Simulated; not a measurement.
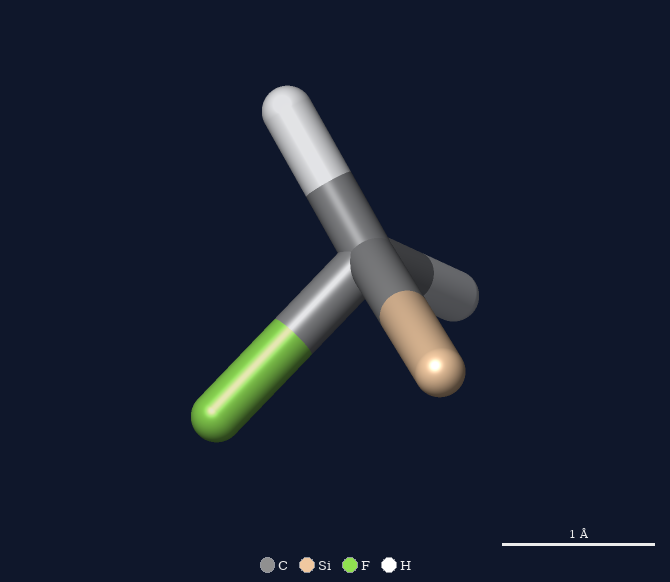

The structure as it stands in the input.

Input file:

```yaml
crystal:
  periodic: [false, false, false]
  atoms:
    - {symbol: C, position_ang: [-0.372031, 0.580630, -0.277633]}
    - {symbol: Si, position_ang: [0.316817, -0.311943, 1.307340]}
    - {symbol: F, position_ang: [0.879364, 1.299401, 0.020294]}
    - {symbol: H, position_ang: [-1.196897, 1.320607, -0.232642]}
    - {symbol: H, position_ang: [-0.271363, 0.149359, -1.294428]}
basis:
  gaussian: {orbitals: def2-TZVP}
magnetization: {spin_polarized: true, initial_magnetization: 1}
hamiltonian: {xc: pbe0, dispersion: d4}
relax: {f_tol: 0.005, max_steps: 200}
```

Command:

```sh
dft run in.yaml --threads 2 --pin off --events-out ev --progress --plain --max-ram 4352MiB
```

Output (its end):

```
mean field -11655.53384965 eV, -428.3329685701 hartree, gradient 2.6e-5 eV, S^2 0.758779; 3 other end points of the search recorded, 0 dependent functions left out
the calculation of the forces begins
reference -11655.53387393 eV, -428.3329694623 hartree; 16, 15 occupied and 95, 96 virtual orbitals, 692 factors
Total energy: -11655.59545458 eV, -428.3352325096 hartree
Atom 0 at    -0.353839     0.587293    -0.269139 Å, force     0.001504    -0.001910     0.003415 eV/Å
Atom 1 at     0.280898    -0.326029     1.291586 Å, force    -0.000320     0.000669    -0.001016 eV/Å
Atom 2 at     0.869083     1.325245    -0.017179 Å, force    -0.000680    -0.000156    -0.000420 eV/Å
Atom 3 at    -1.175149     1.301595    -0.219148 Å, force    -0.000229     0.000670    -0.001015 eV/Å
Atom 4 at    -0.265102     0.149951    -1.263189 Å, force    -0.000274     0.000727    -0.000963 eV/Å
Dipole moment:    -0.310894    -0.038918    -0.228065 e Å
```

The PBE0-D4/def2-TZVP run behind this (5 atoms in its input) needed 16 s of wall time on 2 threads of Arm Neoverse V2. The host was shared with other jobs. The program was a development build.
